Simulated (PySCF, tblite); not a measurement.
# C2H13GeNSi3: geometry, infrared bands and NMR shifts

What infrared bands and NMR shifts should C2H13GeNSi3 (`C[N]1[SiH2][C@H]([SiH3])[SiH2][GeH2]1`) show?

Computed with tblite 0.8.0 and PySCF 2.14.0, with density-fitted response routines of our own, on a single molecule in the gas phase. Atoms are numbered from 0 throughout.

### 1 The molecule as given

20 atoms, charge 0, multiplicity 1; geometry from: force field or distance geometry start.

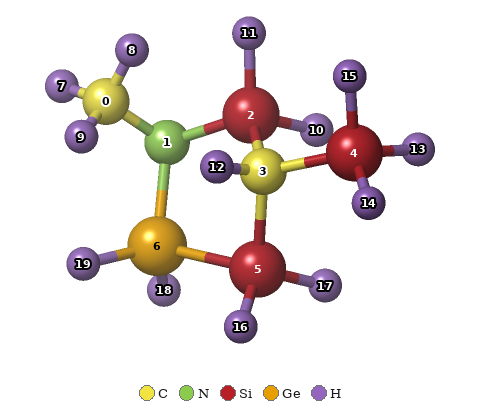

The starting geometry (carbon yellow, nitrogen green, silicon red, germanium amber, hydrogen purple), atoms numbered.

### 2 Geometry optimisation with GFN2-xTB

What the job is given:

```
{"job": {"kind": "relax", "xc": "GFN2-xTB", "basis": "xTB"}, "charge": 0, "multiplicity": 1}
C     -2.506200     0.784500     0.059800
N     -1.785800    -0.381100    -0.373500
Si    -0.297900     0.172100    -1.168100
C      1.007300     0.458300     0.095100
Si     2.630300     0.863300    -0.677100
Si     1.007100    -1.228800     0.945400
Ge    -1.298200    -1.497900     1.030900
H     -3.607900     0.654900    -0.015700
H     -2.150600     1.619300    -0.591400
H     -2.225400     0.990800     1.106800
H      0.199300    -0.876000    -2.084800
H     -0.573700     1.391300    -1.965700
H      0.749800     1.204700     0.869500
H      2.961500    -0.009100    -1.832200
H      3.705300     0.941000     0.301300
H      2.506800     2.227300    -1.246900
H      1.620500    -1.195300     2.271200
H      1.579100    -2.256000     0.058400
H     -1.722500    -2.962700     0.845100
H     -1.803900    -0.890100     2.368800
```

Run with:

```console
$ OMP_NUM_THREADS=1 python probes_run.py task.json out
```

This one command runs all jobs of the session in turn.

The program printed:

```text
step      E/eV     max force
  0    -569.40276    1.799
  1    -569.56174    0.857
  2    -569.65703    0.669
  3    -569.72200    0.629
  4    -569.81218    0.776
  5    -569.89050    0.680
  6    -569.95183    0.592
  7    -569.99558    0.518
  8    -570.02828    0.449
  9    -570.05655    0.329
 10    -570.07554    0.309
 11    -570.08997    0.287
 12    -570.10882    0.403
 13    -570.13307    0.447
 14    -570.15450    0.296
 15    -570.16634    0.229
 16    -570.17354    0.168
 17    -570.18118    0.232
 18    -570.19083    0.291
 19    -570.20019    0.243
 20    -570.20711    0.163
 21    -570.21307    0.183
 22    -570.22004    0.224
 23    -570.22849    0.267
 24    -570.23678    0.227
 25    -570.24307    0.185
 26    -570.24753    0.149
 27    -570.25140    0.149
 28    -570.25487    0.152
 29    -570.25773    0.123
 30    -570.26065    0.126
 31    -570.26468    0.191
 32    -570.27031    0.240
 33    -570.27642    0.224
 34    -570.28144    0.151
 35    -570.28541    0.157
 36    -570.28937    0.163
 37    -570.29485    0.211
 38    -570.30145    0.468
 39    -570.31099    0.233
 40    -570.32339    0.207
 41    -570.33970    0.232
 42    -570.34737    0.341
 43    -570.36106    0.305
 44    -570.37611    0.300
 45    -570.38984    0.264
 46    -570.40034    0.234
 47    -570.40648    0.221
 48    -570.41309    0.201
 49    -570.42160    0.259
 50    -570.43290    0.315
 51    -570.44224    0.249
 52    -570.44993    0.242
 53    -570.45550    0.235
 54    -570.46112    0.187
 55    -570.46623    0.200
 56    -570.46933    0.131
 57    -570.47136    0.096
 58    -570.47319    0.120
 59    -570.47516    0.120
 60    -570.47714    0.118
 61    -570.47858    0.072
 62    -570.47944    0.069
 63    -570.48017    0.078
 64    -570.48130    0.120
 65    -570.48289    0.122
 66    -570.48423    0.071
 67    -570.48516    0.064
 68    -570.48579    0.069
 69    -570.48643    0.076
 70    -570.48720    0.075
 71    -570.48803    0.073
 72    -570.48874    0.054
 73    -570.48925    0.055
 74    -570.48963    0.049
 75    -570.49002    0.055
 76    -570.49057    0.069
 77    -570.49132    0.066
 78    -570.49215    0.054
 79    -570.49281    0.046
 80    -570.49323    0.041
 81    -570.49357    0.051
 82    -570.49397    0.057
 83    -570.49442    0.050
 84    -570.49486    0.041
 85    -570.49521    0.037
 86    -570.49552    0.037
 87    -570.49583    0.045
 88    -570.49617    0.047
 89    -570.49651    0.044
 90    -570.49679    0.037
 91    -570.49698    0.032
 92    -570.49713    0.025
 93    -570.49730    0.039
 94    -570.49751    0.046
 95    -570.49768    0.034
 96    -570.49781    0.029
 97    -570.49793    0.028
 98    -570.49808    0.037
 99    -570.49825    0.043
100    -570.49843    0.030
101    -570.49860    0.030
102    -570.49877    0.030
103    -570.49898    0.041
104    -570.49925    0.046
105    -570.49951    0.040
106    -570.49968    0.058
107    -570.49982    0.038
108    -570.49996    0.031
109    -570.50021    0.039
110    -570.50035    0.039
111    -570.50063    0.027
112    -570.50083    0.026
113    -570.50106    0.033
114    -570.50131    0.044
115    -570.50158    0.042
116    -570.50181    0.025
117    -570.50195    0.023
118    -570.50204    0.023
119    -570.50214    0.024
120    -570.50226    0.029
121    -570.50239    0.038
122    -570.50249    0.030
123    -570.50258    0.016
124    -570.50264    0.013
125    -570.50268    0.012
126    -570.50274    0.013
127    -570.50278    0.013
128    -570.50281    0.013
129    -570.50283    0.011
130    -570.50286    0.011
131    -570.50288    0.009
```

Along the way: (not every step is listed)

```tsv
step	energy from step 0 (eV)	largest force (eV/Å)
0	0.0000	1.7993
1	-0.1590	0.8569
2	-0.2543	0.6693
3	-0.3192	0.6289
4	-0.4094	0.7758
5	-0.4877	0.6800
6	-0.5491	0.5924
7	-0.5928	0.5179
8	-0.6255	0.4489
19	-0.7974	0.2430
30	-0.8579	0.1263
41	-0.9369	0.2325
52	-1.0472	0.2423
63	-1.0774	0.0784
74	-1.0869	0.0490
85	-1.0925	0.0372
96	-1.0951	0.0295
107	-1.0971	0.0379
118	-1.0993	0.0229
126	-1.1000	0.0128
127	-1.1000	0.0135
128	-1.1001	0.0127
129	-1.1001	0.0110
130	-1.1001	0.0108
131	-1.1001	0.0095
```

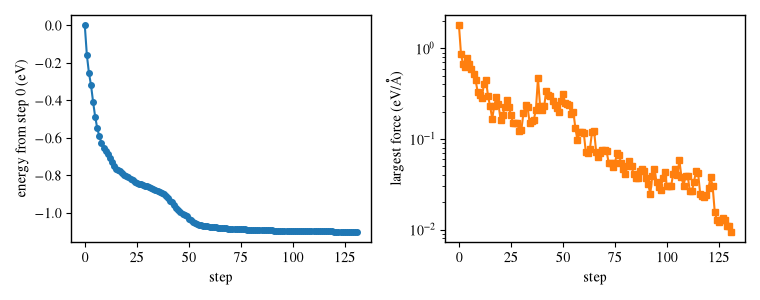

Energy and force, step by step.

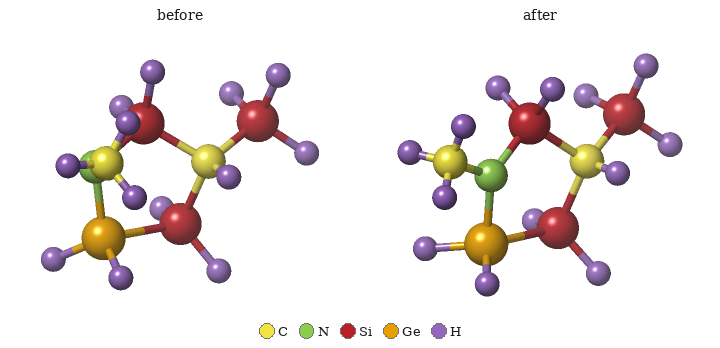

Before and after, at one scale.

Close pairs (by a distance rule), those that changed most:

```tsv
bond	before (Å)	after (Å)	change (Å)
Si2–C3	1.839	1.911	+0.072
N1–Si2	1.775	1.715	-0.060
C3–Si4	1.842	1.894	+0.051
C0–H8	1.117	1.090	-0.027
Ge6–H19	1.554	1.531	-0.024
Si5–Ge6	2.323	2.345	+0.023
Si4–H13	1.485	1.464	-0.021
Si4–H15	1.483	1.465	-0.018
```

The next job starts from the end point, and lists it.

### 3 Infrared spectrum with GFN2-xTB

What the job is given:

```
{"job": {"kind": "ir", "xc": "GFN2-xTB", "basis": "xTB"}, "charge": 0, "multiplicity": 1}
C     -2.891651     0.408749    -0.172546
N     -1.511975     0.130508     0.147083
Si    -0.265517     0.721376    -0.872045
C      1.344501     0.445872     0.119191
Si     2.895326     0.608299    -0.955525
Si     1.181497    -1.160419     1.115750
Ge    -1.150970    -1.253968     1.340859
H     -3.312772    -0.351884    -0.839442
H     -2.985167     1.378644    -0.660807
H     -3.487144     0.416060     0.743266
H     -0.176127     0.027875    -2.172470
H     -0.509305     2.151798    -1.104699
H      1.385710     1.257172     0.851696
H      2.922390    -0.441825    -1.974568
H      4.090532     0.483581    -0.114503
H      2.901988     1.918701    -1.610532
H      1.877066    -1.124050     2.409087
H      1.648375    -2.334607     0.366687
H     -1.983857    -2.428734     0.819335
H     -1.978049    -0.842469     2.561147
```

The program printed:

```text
mode    cm-1     km/mol
  1      45.5      0.28
  2      66.2      0.04
  3     109.1      0.02
  4     123.3      0.28
  5     133.1      0.13
  6     169.6      2.87
  7     191.4      0.29
  8     217.3      0.29
  9     254.9      2.95
 10     260.3      2.10
 11     297.6     30.08
 12     372.1     12.28
 13     428.4     16.97
 14     439.4      0.62
 15     487.1     45.15
 16     495.1      6.35
 17     517.7     20.53
 18     528.2     32.29
 19     564.1    199.06
 20     574.5     36.60
 21     599.4     54.91
 22     651.6    136.80
 23     679.0    323.83
 24     737.5    487.84
 25     766.4     70.86
 26     783.6     68.74
 27     786.5    230.08
 28     794.2    328.77
 29     807.5    443.50
 30     823.7    267.79
 31     857.4     88.16
 32     872.0    592.16
 33     884.4     20.31
 34    1048.6     96.38
 35    1072.9    104.17
 36    1100.1     10.39
 37    1130.8     36.77
 38    1199.4    151.84
 39    1424.4      1.95
 40    1491.2      3.52
 41    1503.6      1.24
 42    1744.3    520.67
 43    1802.6    627.28
 44    2133.3    295.93
 45    2192.2    370.05
 46    2195.7    177.45
 47    2206.4    190.99
 48    2232.1    472.33
 49    2247.9    442.71
 50    2259.3    347.61
 51    2891.6     64.10
 52    2915.8     32.05
 53    2949.3     38.27
 54    2982.1     57.98
```

The strongest bands and the atoms that carry them (share of the mass-weighted mode):

```tsv
cm⁻¹	km/mol	atoms
738	487.8	H10 38 %, H11 33 %
808	443.5	H11 31 %, H10 28 %, H15 11 %
872	592.2	N1 28 %, Si2 15 %, H18 14 %, H19 14 %
1744	520.7	H18 60 %, H19 39 %
1803	627.3	H19 59 %, H18 39 %
2192	370.1	H16 78 %, H17 15 %
2232	472.3	H14 92 %
2248	442.7	H15 91 %
```

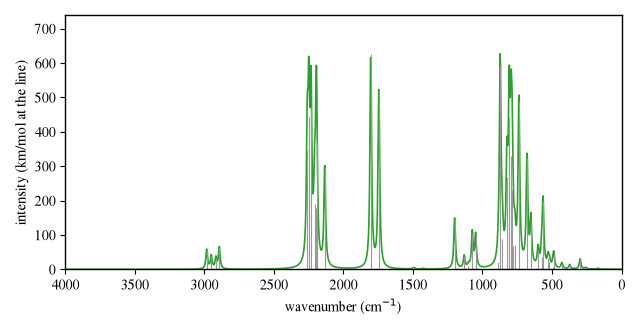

The infrared spectrum from these modes, unscaled. Lines are broadened to a width of 14 cm⁻¹ (Lorentzian).

### 4 Shielding tensors: PBE0/pcSseg-1

Same as in step 3 but for these lines:

```diff
@@ -1,2 +1,2 @@
-{"job": {"kind": "ir", "xc": "GFN2-xTB", "basis": "xTB"}, "charge": 0, "multiplicity": 1}
+{"job": {"kind": "nmr", "xc": "PBE0", "basis": "pcSseg-1"}, "charge": 0, "multiplicity": 1}
 C     -2.891651     0.408749    -0.172546
```

With the program's defaults for keys left out, this is: GIAO PBE0/pcSseg-1 NMR shielding, non-relativistic, gas phase.

The program printed:

```text
coarse grid: 74272 points
cycle   1  E = -3083.1399131121  dE = -2.174e-01  |g| = 9.682e-01  |ddm| = 4.175e+00
cycle   2  E = -3083.0253109972  dE =  1.146e-01  |g| = 1.153e+00  |ddm| = 1.458e+00
cycle   3  E = -3083.2239094032  dE = -1.986e-01  |g| = 2.342e-01  |ddm| = 1.144e+00
cycle   4  E = -3083.2355377125  dE = -1.163e-02  |g| = 6.847e-02  |ddm| = 2.661e-01
cycle   5  E = -3083.2362331820  dE = -6.955e-04  |g| = 1.431e-02  |ddm| = 7.052e-02
cycle   6  E = -3083.2362824213  dE = -4.924e-05  |g| = 4.782e-03  |ddm| = 2.051e-02
cycle   7  E = -3083.2362877620  dE = -5.341e-06  |g| = 1.111e-03  |ddm| = 5.188e-03
final grid: 152064 points
cycle   8  E = -3083.2363143136  dE =  5.197e-08  |g| = 1.400e-03  |ddm| = 3.487e-03
cycle   9  E = -3083.2363138601  dE =  4.535e-07  |g| = 2.010e-03  |ddm| = 3.039e-03
cycle  10  E = -3083.2363147572  dE = -8.971e-07  |g| = 1.838e-04  |ddm| = 1.814e-03
cycle  11  E = -3083.2363147652  dE = -7.998e-09  |g| = 4.660e-05  |ddm| = 2.473e-04
cycle  12  E = -3083.2363147655  dE = -3.661e-10  |g| = 6.981e-06  |ddm| = 4.359e-05
converged SCF energy = -3083.2363147655

GIAO shielding tensors (ppm)
atom      isotropic    diamagn.    paramagn.     s11        s22        s33       span
  0 C      149.018     240.304     -91.286    123.938    135.133    187.983     64.045
  1 N      247.311     334.789     -87.479    220.845    233.658    287.429     66.584
  2 Si     368.760     883.835    -515.076    304.287    357.169    444.823    140.537
  3 C      201.634     265.208     -63.574    190.164    203.432    211.307     21.143
  4 Si     423.348     879.057    -455.710    391.785    406.130    472.128     80.344
  5 Si     413.286     881.563    -468.276    364.929    397.415    477.516    112.587
  6 Ge    1449.431    2759.198   -1309.766   1329.660   1341.853   1676.781    347.121
  7 H       28.734      28.143       0.591     23.701     25.801     36.700     12.999
  8 H       28.641      28.700      -0.059     23.220     26.340     36.362     13.142
  9 H       28.879      28.478       0.401     23.453     26.581     36.603     13.150
 10 H       26.909      32.074      -5.165     22.799     25.302     32.627      9.828
 11 H       26.721      32.240      -5.519     22.865     24.953     32.347      9.482
 12 H       31.931      34.623      -2.693     26.745     28.723     40.323     13.578
 13 H       27.756      28.683      -0.927     24.162     26.047     33.059      8.897
 14 H       27.546      27.861      -0.315     23.549     25.516     33.571     10.022
 15 H       27.552      28.306      -0.753     23.283     25.559     33.815     10.532
 16 H       27.211      28.929      -1.718     23.020     24.870     33.744     10.724
 17 H       27.446      29.320      -1.874     23.204     25.889     33.244     10.039
 18 H       26.834      30.261      -3.427     20.489     21.872     38.142     17.653
 19 H       26.774      30.409      -3.635     20.213     21.962     38.147     17.934
```

Wall time 2.4 min (1 thread of Intel Xeon at 2.50GHz, shared host); peak memory 1 GiB.

The references, computed at this level on geometries of the same kind, shield at (ppm): 1H TMS 31.72, 13C TMS 186.9, 29Si TMS 349.2, 15N NH3 267.7, 73Ge GeMe4 1331. Their shielding less the atom's gives the shift. The references are single molecules in the gas phase, so shifts against H2O, NH3, PH3, H3PO4 or CFCl3 are not on the usual liquid scales and can be off by tens of ppm. Atoms listed in one row are averaged.

```tsv
atoms	environment	σ (ppm)	δ (ppm)
C0	methyl carbon bonded to N	149.0	37.9
C3	sp3 CH bonded to 3 Si	201.6	-14.7
H11	hydrogen on a silicon bonded to C, N, in a 5-membered ring	26.72	5.00
H19	hydrogen on a germanium bonded to N, Si, in a 5-membered ring	26.77	4.94
H18	hydrogen on a germanium bonded to N, Si, in a 5-membered ring	26.83	4.88
H10	hydrogen on a silicon bonded to C, N, in a 5-membered ring	26.91	4.81
H16	hydrogen on a silicon bonded to C, Ge, in a 5-membered ring	27.21	4.51
H17	hydrogen on a silicon bonded to C, Ge, in a 5-membered ring	27.45	4.27
H13, H14, H15	hydrogen on a silicon bonded to C	27.62	4.10
H7, H8, H9	hydrogen on a methyl carbon bonded to N	28.75	2.97
H12	hydrogen on an sp3 CH bonded to 3 Si	31.93	-0.21
N1	nitrogen bonded to C, Ge, Si, in a 5-membered ring	247.3	20.4
Si2	silicon bonded to C, N, 2 H, in a 5-membered ring	368.8	-19.6
Si5	silicon bonded to C, Ge, 2 H, in a 5-membered ring	413.3	-64.1
Si4	silicon bonded to C, 3 H	423.3	-74.2
Ge6	germanium bonded to N, Si, 2 H, in a 5-membered ring	1449	-118
```

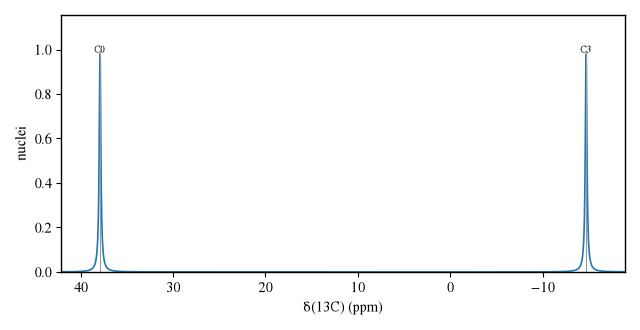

13C lines at the computed shifts, without couplings. Lines are broadened to a width of 0.21 ppm (Lorentzian).

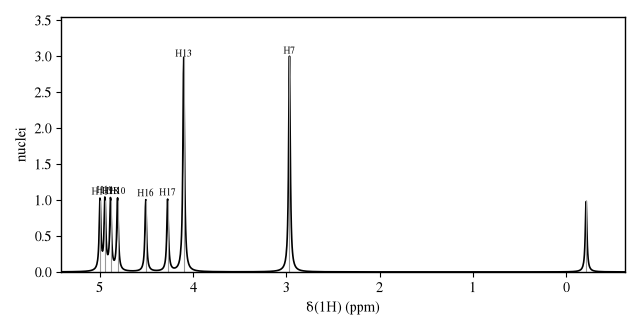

1H lines at the computed shifts, without couplings. Lines are broadened to a width of 0.02 ppm (Lorentzian).

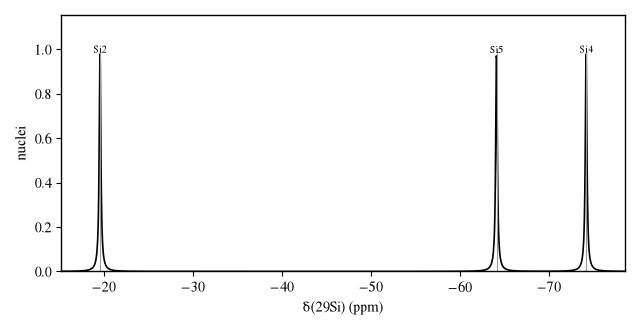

29Si lines at the computed shifts, without couplings. Lines are broadened to a width of 0.22 ppm (Lorentzian).

The run also stored atomic charges by several schemes (e):

```tsv
atoms	Mulliken	IAO	Hirshfeld	ESP fit
C0	-0.04	-0.29	-0.07	-0.44
N1	-0.99	-0.73	-0.27	-0.30
Si2	0.84	0.88	0.34	0.50
C3	-1.12	-0.93	-0.28	-0.48
Si4	0.51	0.60	0.30	0.36
Si5	0.56	0.49	0.26	0.30
Ge6	0.22	0.44	0.27	0.15
```

ESP fit charges:

C0 -0.44; N1 -0.30; Si2 0.50; C3 -0.48; Si4 0.36; Si5 0.30; Ge6 0.15; H7 0.15; H8 0.16; H9 0.16; H10 -0.11; H11 -0.12; H12 0.17; H13 -0.09; H14 -0.09; H15 -0.09; H16 -0.07; H17 -0.07; H18 -0.05; H19 -0.05

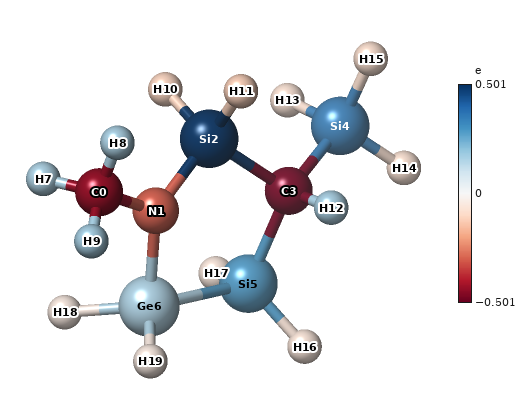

ESP fit charges, as colours on the atoms.

Mayer bond orders: C0–N1 0.95, N1–Si2 0.99, Si2–C3 0.84, C3–Si4 0.88, C3–Si5 0.88, Si5–Ge6 0.91, Ge6–N1 0.78.

Ring of atoms N1, Si2, C3, Si5, Ge6: NICS(0) -5.3, NICS(1) -3.2, NICS(1)zz 1.5 ppm (means of both faces).

### 5 Summary of results

```
                                                              quantity                                                      value
                             strongest single infrared mode (GFN2-xTB)                                      1803 cm⁻¹, 627 km/mol
                                          zero-point energy (GFN2-xTB)                                              81.5 kcal/mol
                                13C shifts against TMS (PBE0/pcSseg-1)                                            37.9, -14.7 ppm
1H shifts against TMS (PBE0/pcSseg-1, means over atoms taken as alike)  5.00, 4.94, 4.88, 4.81, 4.51, 4.27, 4.10, 2.97, -0.21 ppm
                                15N shifts against NH3 (PBE0/pcSseg-1)                                                   20.4 ppm
                               29Si shifts against TMS (PBE0/pcSseg-1)                                    -19.6, -64.1, -74.2 ppm
                             73Ge shifts against GeMe4 (PBE0/pcSseg-1)                                                   -118 ppm
```

Over 131 steps the energy fell by 1.100 eV; of the close pairs, Si2–C3 changed most, 1.839 to 1.911 Å. No mode is imaginary among the 54: a minimum at this level. The strongest single mode, at 1803 cm⁻¹, moves mainly H19 and H18. Unscaled tight-binding wavenumbers are off by several per cent, some by more. Its intensities can rank the bands wrongly. The most deshielded carbon is C0 (methyl carbon bonded to N), at 37.9 ppm: deshielded by the electronegative neighbour. At PBE0/pcSseg-1: Shielding is most anisotropic at Ge6 (span 347 ppm, paramagnetic term -1310 ppm). Spin-orbit coupling is left out, which matters for shieldings and couplings at and beside the heavy atoms.
